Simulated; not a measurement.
## Molecular dynamics of GaN2H6BrO (part 1 of 4)

GaN2H6BrO, computed with RHF/def2-SVP.

It belongs to a series of runs on one base structure; here: dynamics from the highest image of the converged band. Figures and captions count atoms from 1; the log counts them from 0 in places.

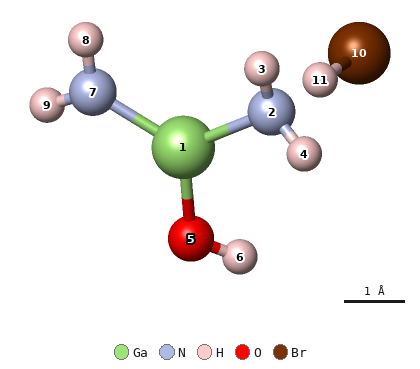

**Figure 1.** The input geometry (ball-and-stick view, seen at a tilt; atoms are numbered from 1 in the order of the input). Sticks mark near contacts. Bond lengths as drawn: Br–H 1.58 Å, Ga–N 1.80 to 1.89 Å, Ga–O 1.76 Å, H–N 1.00 to 1.01 Å and H–O 0.94 Å.

Input:
```yaml
crystal:
  periodic: [false, false, false]
  atoms:
    - { symbol: Ga, position_ang: [-0.214454, -0.194078, 0.002867] }
    - { symbol: "N", position_ang: [-0.176828, 0.177089, 1.856282] }
    - { symbol: H, position_ang: [-0.988902, -0.085703, 2.390393] }
    - { symbol: H, position_ang: [0.638871, -0.139217, 2.355432] }
    - { symbol: O, position_ang: [1.313469, -0.177598, -0.873588] }
    - { symbol: H, position_ang: [2.023726, 0.386022, -0.612348] }
    - { symbol: "N", position_ang: [-1.75776, -0.653553, -0.795028] }
    - { symbol: H, position_ang: [-2.651508, -0.663152, -0.346669] }
    - { symbol: H, position_ang: [-1.844338, -0.747677, -1.787532] }
    - { symbol: Br, position_ang: [0.032952, 3.17911, 1.465266] }
    - { symbol: H, position_ang: [-0.092427, 1.646157, 1.818223] }
basis:
  gaussian: { orbitals: def2-SVP }
hamiltonian:
  xc: hf
md:
  timestep: 0.5
  n_steps: 200
  ensemble: nve
  temperature: 100.0
  initial_velocities: maxwell_boltzmann
  seed: 9260
```

Machine: 4 threads of AMD EPYC (Zen 5), 16 GiB of memory available, shared host.

Run as:
```bash
dft run input.yaml --threads 4 --pin off --max-ram 5120MiB --backend cpu --events-out ev --progress --plain --runs-dir out
```

Log:
```
Engine: dft, x86_64-unknown-linux-gnu
Functional definition: HF
  exchange = exact_x
  correlation = 0
1452 factors; integrals over basis functions are off by at most 5.1e-4 eV
mean field evaluation 1: about -127406.5782 eV, gradient 4.9e1 eV
mean field evaluation 2: about -127406.6412 eV, gradient 4.9e1 eV
mean field evaluation 4: about -127411.4808 eV, gradient 3.6e0 eV
mean field evaluation 8: about -127411.5222 eV, gradient 3.3e-4 eV
mean field -127411.52215353 eV, -4682.2870765108 hartree, gradient 1.2e-5 eV, S^2 0.000000; 0 other end points of the search recorded, 0 dependent functions left out
the calculation of the forces begins
reference -127411.52215353 eV, -4682.2870765108 hartree; 47, 47 occupied and 89, 89 virtual orbitals, 1452 factors
md step     0: t =     0.00 fs  T =   100.0 K  F+E_penalty+E_count = -127411.52215353 eV  E_kin = 0.116334 eV  conserved = -127411.40581953 eV  (34 SCF iters)
these checks for a lower state are left out or cut short: starts, cluster_reference, orbital_swaps, neighbouring_geometries, increment
1452 factors; integrals over basis functions are off by at most 5.2e-4 eV
mean field evaluation 16: about -127411.5205 eV, gradient 2.7e-5 eV
mean field -127411.52052215 eV, -4682.2870165587 hartree, gradient 2.8e-5 eV, S^2 0.000000; 0 other end points of the search recorded, 0 dependent functions left out
the calculation of the forces begins
reference -127411.52052215 eV, -4682.2870165587 hartree; 47, 47 occupied and 89, 89 virtual orbitals, 1452 factors
md step     1: t =     0.50 fs  T =    98.6 K  F+E_penalty+E_count = -127411.52052215 eV  E_kin = 0.114735 eV  conserved = -127411.40578708 eV  (26 SCF iters)
[... from here on the SCF iterations and repeated set-up lines of each step are left out, up to the last step ...]
md step     2: t =     1.00 fs  T =    94.9 K  F+E_penalty+E_count = -127411.51609719 eV  E_kin = 0.110385 eV  conserved = -127411.40571212 eV  (26 SCF iters)
md step     3: t =     1.50 fs  T =    89.8 K  F+E_penalty+E_count = -127411.51003974 eV  E_kin = 0.104413 eV  conserved = -127411.40562666 eV  (26 SCF iters)
md step     4: t =     2.00 fs  T =    84.3 K  F+E_penalty+E_count = -127411.50367825 eV  E_kin = 0.098114 eV  conserved = -127411.40556462 eV  (26 SCF iters)
md step     5: t =     2.50 fs  T =    79.5 K  F+E_penalty+E_count = -127411.49798200 eV  E_kin = 0.092436 eV  conserved = -127411.40554603 eV  (26 SCF iters)
md step     6: t =     3.00 fs  T =    75.4 K  F+E_penalty+E_count = -127411.49325041 eV  E_kin = 0.087682 eV  conserved = -127411.40556873 eV  (27 SCF iters)
md step     7: t =     3.50 fs  T =    71.8 K  F+E_penalty+E_count = -127411.48914179 eV  E_kin = 0.083531 eV  conserved = -127411.40561123 eV  (27 SCF iters)
md step     8: t =     4.00 fs  T =    68.2 K  F+E_penalty+E_count = -127411.48500982 eV  E_kin = 0.079367 eV  conserved = -127411.40564245 eV  (28 SCF iters)
md step     9: t =     4.50 fs  T =    64.3 K  F+E_penalty+E_count = -127411.48038973 eV  E_kin = 0.074754 eV  conserved = -127411.40563551 eV  (28 SCF iters)
md step    10: t =     5.00 fs  T =    60.0 K  F+E_penalty+E_count = -127411.47540762 eV  E_kin = 0.069825 eV  conserved = -127411.40558250 eV  (28 SCF iters)
md step    11: t =     5.50 fs  T =    56.2 K  F+E_penalty+E_count = -127411.47089939 eV  E_kin = 0.065400 eV  conserved = -127411.40549981 eV  (28 SCF iters)
md step    12: t =     6.00 fs  T =    53.9 K  F+E_penalty+E_count = -127411.46815089 eV  E_kin = 0.062729 eV  conserved = -127411.40542177 eV  (28 SCF iters)
md step    13: t =     6.50 fs  T =    54.1 K  F+E_penalty+E_count = -127411.46836101 eV  E_kin = 0.062976 eV  conserved = -127411.40538475 eV  (29 SCF iters)
md step    14: t =     7.00 fs  T =    57.3 K  F+E_penalty+E_count = -127411.47209588 eV  E_kin = 0.066692 eV  conserved = -127411.40540368 eV  (27 SCF iters)
md step    15: t =     7.50 fs  T =    63.3 K  F+E_penalty+E_count = -127411.47905741 eV  E_kin = 0.073594 eV  conserved = -127411.40546387 eV  (27 SCF iters)
md step    16: t =     8.00 fs  T =    71.2 K  F+E_penalty+E_count = -127411.48831312 eV  E_kin = 0.082785 eV  conserved = -127411.40552766 eV  (27 SCF iters)
md step    17: t =     8.50 fs  T =    80.2 K  F+E_penalty+E_count = -127411.49887660 eV  E_kin = 0.093321 eV  conserved = -127411.40555545 eV  (27 SCF iters)
md step    18: t =     9.00 fs  T =    90.1 K  F+E_penalty+E_count = -127411.51032424 eV  E_kin = 0.104799 eV  conserved = -127411.40552527 eV  (34 SCF iters)
md step    19: t =     9.50 fs  T =   101.2 K  F+E_penalty+E_count = -127411.52313936 eV  E_kin = 0.117697 eV  conserved = -127411.40544279 eV  (34 SCF iters)
md step    20: t =    10.00 fs  T =   114.6 K  F+E_penalty+E_count = -127411.53863945 eV  E_kin = 0.133303 eV  conserved = -127411.40533620 eV  (34 SCF iters)
md step    21: t =    10.50 fs  T =   131.8 K  F+E_penalty+E_count = -127411.55855358 eV  E_kin = 0.153309 eV  conserved = -127411.40524475 eV  (34 SCF iters)
md step    22: t =    11.00 fs  T =   154.1 K  F+E_penalty+E_count = -127411.58442878 eV  E_kin = 0.179220 eV  conserved = -127411.40520836 eV  (34 SCF iters)
md step    23: t =    11.50 fs  T =   182.0 K  F+E_penalty+E_count = -127411.61703071 eV  E_kin = 0.211762 eV  conserved = -127411.40526838 eV  (35 SCF iters)
md step    24: t =    12.00 fs  T =   215.2 K  F+E_penalty+E_count = -127411.65577077 eV  E_kin = 0.250298 eV  conserved = -127411.40547238 eV  (34 SCF iters)
md step    25: t =    12.50 fs  T =   251.2 K  F+E_penalty+E_count = -127411.69806787 eV  E_kin = 0.292180 eV  conserved = -127411.40588750 eV  (34 SCF iters)
md step    26: t =    13.00 fs  T =   285.3 K  F+E_penalty+E_count = -127411.73849704 eV  E_kin = 0.331903 eV  conserved = -127411.40659449 eV  (33 SCF iters)
md step    27: t =    13.50 fs  T =   309.7 K  F+E_penalty+E_count = -127411.76786874 eV  E_kin = 0.360246 eV  conserved = -127411.40762316 eV  (33 SCF iters)
md step    28: t =    14.00 fs  T =   313.3 K  F+E_penalty+E_count = -127411.77324168 eV  E_kin = 0.364451 eV  conserved = -127411.40879024 eV  (33 SCF iters)
md step    29: t =    14.50 fs  T =   285.2 K  F+E_penalty+E_count = -127411.74123206 eV  E_kin = 0.331750 eV  conserved = -127411.40948219 eV  (33 SCF iters)
md step    30: t =    15.00 fs  T =   222.3 K  F+E_penalty+E_count = -127411.66735476 eV  E_kin = 0.258637 eV  conserved = -127411.40871766 eV  (33 SCF iters)
md step    31: t =    15.50 fs  T =   140.5 K  F+E_penalty+E_count = -127411.56946233 eV  E_kin = 0.163416 eV  conserved = -127411.40604590 eV  (34 SCF iters)
md step    32: t =    16.00 fs  T =    76.3 K  F+E_penalty+E_count = -127411.49171583 eV  E_kin = 0.088784 eV  conserved = -127411.40293182 eV  (34 SCF iters)
md step    33: t =    16.50 fs  T =    68.1 K  F+E_penalty+E_count = -127411.48141147 eV  E_kin = 0.079220 eV  conserved = -127411.40219171 eV  (27 SCF iters)
md step    34: t =    17.00 fs  T =   124.4 K  F+E_penalty+E_count = -127411.54937625 eV  E_kin = 0.144711 eV  conserved = -127411.40466485 eV  (34 SCF iters)
md step    35: t =    17.50 fs  T =   215.4 K  F+E_penalty+E_count = -127411.65864183 eV  E_kin = 0.250636 eV  conserved = -127411.40800590 eV  (34 SCF iters)
md step    36: t =    18.00 fs  T =   298.4 K  F+E_penalty+E_count = -127411.75684193 eV  E_kin = 0.347084 eV  conserved = -127411.40975757 eV  (33 SCF iters)
md step    37: t =    18.50 fs  T =   346.1 K  F+E_penalty+E_count = -127411.81225111 eV  E_kin = 0.402678 eV  conserved = -127411.40957353 eV  (33 SCF iters)
md step    38: t =    19.00 fs  T =   355.1 K  F+E_penalty+E_count = -127411.82151493 eV  E_kin = 0.413103 eV  conserved = -127411.40841208 eV  (33 SCF iters)
md step    39: t =    19.50 fs  T =   335.4 K  F+E_penalty+E_count = -127411.79740836 eV  E_kin = 0.390226 eV  conserved = -127411.40718238 eV  (33 SCF iters)
md step    40: t =    20.00 fs  T =   300.2 K  F+E_penalty+E_count = -127411.75554994 eV  E_kin = 0.349256 eV  conserved = -127411.40629361 eV  (33 SCF iters)
md step    41: t =    20.50 fs  T =   259.6 K  F+E_penalty+E_count = -127411.70774706 eV  E_kin = 0.301961 eV  conserved = -127411.40578570 eV  (34 SCF iters)
md step    42: t =    21.00 fs  T =   219.4 K  F+E_penalty+E_count = -127411.66082889 eV  E_kin = 0.255280 eV  conserved = -127411.40554848 eV  (34 SCF iters)
md step    43: t =    21.50 fs  T =   182.6 K  F+E_penalty+E_count = -127411.61793787 eV  E_kin = 0.212483 eV  conserved = -127411.40545512 eV  (34 SCF iters)
md step    44: t =    22.00 fs  T =   150.3 K  F+E_penalty+E_count = -127411.58025584 eV  E_kin = 0.174843 eV  conserved = -127411.40541325 eV  (34 SCF iters)
md step    45: t =    22.50 fs  T =   122.9 K  F+E_penalty+E_count = -127411.54830488 eV  E_kin = 0.142930 eV  conserved = -127411.40537473 eV  (35 SCF iters)
md step    46: t =    23.00 fs  T =   100.8 K  F+E_penalty+E_count = -127411.52262274 eV  E_kin = 0.117294 eV  conserved = -127411.40532856 eV  (27 SCF iters)
md step    47: t =    23.50 fs  T =    84.8 K  F+E_penalty+E_count = -127411.50389780 eV  E_kin = 0.098611 eV  conserved = -127411.40528668 eV  (28 SCF iters)
md step    48: t =    24.00 fs  T =    75.2 K  F+E_penalty+E_count = -127411.49276444 eV  E_kin = 0.087497 eV  conserved = -127411.40526755 eV  (27 SCF iters)
md step    49: t =    24.50 fs  T =    72.4 K  F+E_penalty+E_count = -127411.48951083 eV  E_kin = 0.084231 eV  conserved = -127411.40528002 eV  (27 SCF iters)
md step    50: t =    25.00 fs  T =    76.2 K  F+E_penalty+E_count = -127411.49394418 eV  E_kin = 0.088631 eV  conserved = -127411.40531367 eV  (27 SCF iters)
md step    51: t =    25.50 fs  T =    86.1 K  F+E_penalty+E_count = -127411.50555768 eV  E_kin = 0.100216 eV  conserved = -127411.40534133 eV  (27 SCF iters)
md step    52: t =    26.00 fs  T =   102.0 K  F+E_penalty+E_count = -127411.52395510 eV  E_kin = 0.118620 eV  conserved = -127411.40533469 eV  (27 SCF iters)
md step    53: t =    26.50 fs  T =   123.8 K  F+E_penalty+E_count = -127411.54929178 eV  E_kin = 0.144005 eV  conserved = -127411.40528678 eV  (33 SCF iters)
md step    54: t =    27.00 fs  T =   152.3 K  F+E_penalty+E_count = -127411.58239325 eV  E_kin = 0.177162 eV  conserved = -127411.40523170 eV  (33 SCF iters)
md step    55: t =    27.50 fs  T =   188.3 K  F+E_penalty+E_count = -127411.62426508 eV  E_kin = 0.219013 eV  conserved = -127411.40525234 eV  (33 SCF iters)
md step    56: t =    28.00 fs  T =   231.6 K  F+E_penalty+E_count = -127411.67488619 eV  E_kin = 0.269409 eV  conserved = -127411.40547720 eV  (33 SCF iters)
md step    57: t =    28.50 fs  T =   279.6 K  F+E_penalty+E_count = -127411.73137205 eV  E_kin = 0.325309 eV  conserved = -127411.40606336 eV  (33 SCF iters)
md step    58: t =    29.00 fs  T =   325.5 K  F+E_penalty+E_count = -127411.78582995 eV  E_kin = 0.378683 eV  conserved = -127411.40714653 eV  (32 SCF iters)
md step    59: t =    29.50 fs  T =   356.8 K  F+E_penalty+E_count = -127411.82376911 eV  E_kin = 0.415067 eV  conserved = -127411.40870196 eV  (32 SCF iters)
md step    60: t =    30.00 fs  T =   356.7 K  F+E_penalty+E_count = -127411.82523642 eV  E_kin = 0.414969 eV  conserved = -127411.41026698 eV  (32 SCF iters)
md step    61: t =    30.50 fs  T =   311.1 K  F+E_penalty+E_count = -127411.77258674 eV  E_kin = 0.361894 eV  conserved = -127411.41069261 eV  (33 SCF iters)
md step    62: t =    31.00 fs  T =   222.5 K  F+E_penalty+E_count = -127411.66749416 eV  E_kin = 0.258876 eV  conserved = -127411.40861807 eV  (33 SCF iters)
md step    63: t =    31.50 fs  T =   123.9 K  F+E_penalty+E_count = -127411.54849200 eV  E_kin = 0.144137 eV  conserved = -127411.40435518 eV  (34 SCF iters)
md step    64: t =    32.00 fs  T =    69.7 K  F+E_penalty+E_count = -127411.48238044 eV  E_kin = 0.081104 eV  conserved = -127411.40127614 eV  (34 SCF iters)
md step    65: t =    32.50 fs  T =    96.4 K  F+E_penalty+E_count = -127411.51479686 eV  E_kin = 0.112176 eV  conserved = -127411.40262055 eV  (27 SCF iters)
md step    66: t =    33.00 fs  T =   188.3 K  F+E_penalty+E_count = -127411.62597726 eV  E_kin = 0.219051 eV  conserved = -127411.40692623 eV  (34 SCF iters)
md step    67: t =    33.50 fs  T =   292.6 K  F+E_penalty+E_count = -127411.75055039 eV  E_kin = 0.340346 eV  conserved = -127411.41020405 eV  (34 SCF iters)
md step    68: t =    34.00 fs  T =   363.5 K  F+E_penalty+E_count = -127411.83371812 eV  E_kin = 0.422920 eV  conserved = -127411.41079852 eV  (37 SCF iters)
md step    69: t =    34.50 fs  T =   385.8 K  F+E_penalty+E_count = -127411.85850565 eV  E_kin = 0.448871 eV  conserved = -127411.40963430 eV  (33 SCF iters)
md step    70: t =    35.00 fs  T =   367.7 K  F+E_penalty+E_count = -127411.83576486 eV  E_kin = 0.427708 eV  conserved = -127411.40805666 eV  (33 SCF iters)
md step    71: t =    35.50 fs  T =   325.3 K  F+E_penalty+E_count = -127411.78518635 eV  E_kin = 0.378413 eV  conserved = -127411.40677329 eV  (34 SCF iters)
md step    72: t =    36.00 fs  T =   273.5 K  F+E_penalty+E_count = -127411.72406725 eV  E_kin = 0.318132 eV  conserved = -127411.40593510 eV  (34 SCF iters)
md step    73: t =    36.50 fs  T =   222.4 K  F+E_penalty+E_count = -127411.66415577 eV  E_kin = 0.258694 eV  conserved = -127411.40546206 eV  (34 SCF iters)
md step    74: t =    37.00 fs  T =   178.0 K  F+E_penalty+E_count = -127411.61225665 eV  E_kin = 0.207023 eV  conserved = -127411.40523357 eV  (34 SCF iters)
md step    75: t =    37.50 fs  T =   143.2 K  F+E_penalty+E_count = -127411.57172865 eV  E_kin = 0.166580 eV  conserved = -127411.40514845 eV  (34 SCF iters)
md step    76: t =    38.00 fs  T =   119.2 K  F+E_penalty+E_count = -127411.54385461 eV  E_kin = 0.138723 eV  conserved = -127411.40513202 eV  (34 SCF iters)
md step    77: t =    38.50 fs  T =   106.4 K  F+E_penalty+E_count = -127411.52889481 eV  E_kin = 0.123761 eV  conserved = -127411.40513403 eV  (27 SCF iters)
md step    78: t =    39.00 fs  T =   104.6 K  F+E_penalty+E_count = -127411.52681853 eV  E_kin = 0.121692 eV  conserved = -127411.40512656 eV  (26 SCF iters)
md step    79: t =    39.50 fs  T =   114.0 K  F+E_penalty+E_count = -127411.53772774 eV  E_kin = 0.132627 eV  conserved = -127411.40510115 eV  (26 SCF iters)
md step    80: t =    40.00 fs  T =   134.9 K  F+E_penalty+E_count = -127411.56200070 eV  E_kin = 0.156933 eV  conserved = -127411.40506775 eV  (34 SCF iters)
md step    81: t =    40.50 fs  T =   167.7 K  F+E_penalty+E_count = -127411.60015651 eV  E_kin = 0.195095 eV  conserved = -127411.40506140 eV  (34 SCF iters)
md step    82: t =    41.00 fs  T =   212.5 K  F+E_penalty+E_count = -127411.65234340 eV  E_kin = 0.247185 eV  conserved = -127411.40515805 eV  (34 SCF iters)
md step    83: t =    41.50 fs  T =   268.0 K  F+E_penalty+E_count = -127411.71723175 eV  E_kin = 0.311738 eV  conserved = -127411.40549372 eV  (34 SCF iters)
md step    84: t =    42.00 fs  T =   329.9 K  F+E_penalty+E_count = -127411.79007761 eV  E_kin = 0.383813 eV  conserved = -127411.40626431 eV  (34 SCF iters)
md step    85: t =    42.50 fs  T =   388.9 K  F+E_penalty+E_count = -127411.86007078 eV  E_kin = 0.452417 eV  conserved = -127411.40765416 eV  (33 SCF iters)
md step    86: t =    43.00 fs  T =   428.6 K  F+E_penalty+E_count = -127411.90819873 eV  E_kin = 0.498585 eV  conserved = -127411.40961361 eV  (33 SCF iters)
md step    87: t =    43.50 fs  T =   427.7 K  F+E_penalty+E_count = -127411.90906667 eV  E_kin = 0.497618 eV  conserved = -127411.41144890 eV  (33 SCF iters)
md step    88: t =    44.00 fs  T =   370.4 K  F+E_penalty+E_count = -127411.84238829 eV  E_kin = 0.430845 eV  conserved = -127411.41154284 eV  (33 SCF iters)
md step    89: t =    44.50 fs  T =   265.0 K  F+E_penalty+E_count = -127411.71654754 eV  E_kin = 0.308252 eV  conserved = -127411.40829512 eV  (33 SCF iters)
md step    90: t =    45.00 fs  T =   159.2 K  F+E_penalty+E_count = -127411.58811670 eV  E_kin = 0.185179 eV  conserved = -127411.40293761 eV  (34 SCF iters)
md step    91: t =    45.50 fs  T =   119.1 K  F+E_penalty+E_count = -127411.53898937 eV  E_kin = 0.138560 eV  conserved = -127411.40042966 eV  (37 SCF iters)
md step    92: t =    46.00 fs  T =   173.9 K  F+E_penalty+E_count = -127411.60587493 eV  E_kin = 0.202254 eV  conserved = -127411.40362116 eV  (34 SCF iters)
md step    93: t =    46.50 fs  T =   286.3 K  F+E_penalty+E_count = -127411.74193472 eV  E_kin = 0.333032 eV  conserved = -127411.40890245 eV  (34 SCF iters)
md step    94: t =    47.00 fs  T =   390.1 K  F+E_penalty+E_count = -127411.86546470 eV  E_kin = 0.453785 eV  conserved = -127411.41167939 eV  (34 SCF iters)
md step    95: t =    47.50 fs  T =   442.7 K  F+E_penalty+E_count = -127411.92626317 eV  E_kin = 0.514960 eV  conserved = -127411.41130305 eV  (34 SCF iters)
md step    96: t =    48.00 fs  T =   439.2 K  F+E_penalty+E_count = -127411.92039823 eV  E_kin = 0.510939 eV  conserved = -127411.40945924 eV  (34 SCF iters)
md step    97: t =    48.50 fs  T =   396.5 K  F+E_penalty+E_count = -127411.86886512 eV  E_kin = 0.461279 eV  conserved = -127411.40758622 eV  (34 SCF iters)
md step    98: t =    49.00 fs  T =   335.3 K  F+E_penalty+E_count = -127411.79627245 eV  E_kin = 0.390033 eV  conserved = -127411.40623951 eV  (34 SCF iters)
md step    99: t =    49.50 fs  T =   271.6 K  F+E_penalty+E_count = -127411.72135375 eV  E_kin = 0.315913 eV  conserved = -127411.40544025 eV  (34 SCF iters)
md step   100: t =    50.00 fs  T =   215.4 K  F+E_penalty+E_count = -127411.65561343 eV  E_kin = 0.250570 eV  conserved = -127411.40504334 eV  (35 SCF iters)
md step   101: t =    50.50 fs  T =   171.9 K  F+E_penalty+E_count = -127411.60491376 eV  E_kin = 0.200012 eV  conserved = -127411.40490197 eV  (35 SCF iters)
md step   102: t =    51.00 fs  T =   143.1 K  F+E_penalty+E_count = -127411.57139691 eV  E_kin = 0.166492 eV  conserved = -127411.40490532 eV  (34 SCF iters)
md step   103: t =    51.50 fs  T =   129.0 K  F+E_penalty+E_count = -127411.55504642 eV  E_kin = 0.150078 eV  conserved = -127411.40496826 eV  (27 SCF iters)
md step   104: t =    52.00 fs  T =   128.9 K  F+E_penalty+E_count = -127411.55493732 eV  E_kin = 0.149914 eV  conserved = -127411.40502354 eV  (26 SCF iters)
md step   105: t =    52.50 fs  T =   142.0 K  F+E_penalty+E_count = -127411.57025477 eV  E_kin = 0.165227 eV  conserved = -127411.40502819 eV  (27 SCF iters)
md step   106: t =    53.00 fs  T =   168.4 K  F+E_penalty+E_count = -127411.60094883 eV  E_kin = 0.195963 eV  conserved = -127411.40498616 eV  (34 SCF iters)
```

The run behind this (11 atoms in its input) took 2.5 min of wall time on 4 threads of AMD EPYC 9R45 (Zen 5). The machine was shared with other jobs. The program was a development build.
